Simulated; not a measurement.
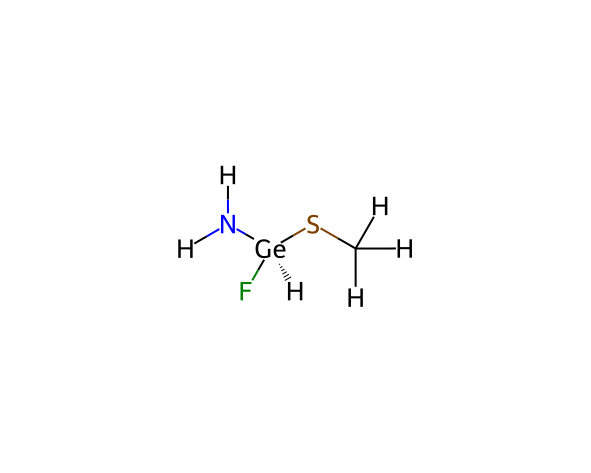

The picture comes from a calculation with the program.

A structural formula.

Give its SMILES.

C[S][Ge@H]([NH2])[F]

What is the molecular formula?

CH6FGeNS.

An optimisation with PBE0-D4/def2-TZVP gave a structure of which point group?

C1.

Run time: the PBE0-D4/def2-TZVP relaxation behind this (11 atoms in its input) needed 27 s of wall time on one NVIDIA H100 GPU, with 2 threads of AMD EPYC 7R13. The host and GPU were shared with other jobs. The program was a development build.
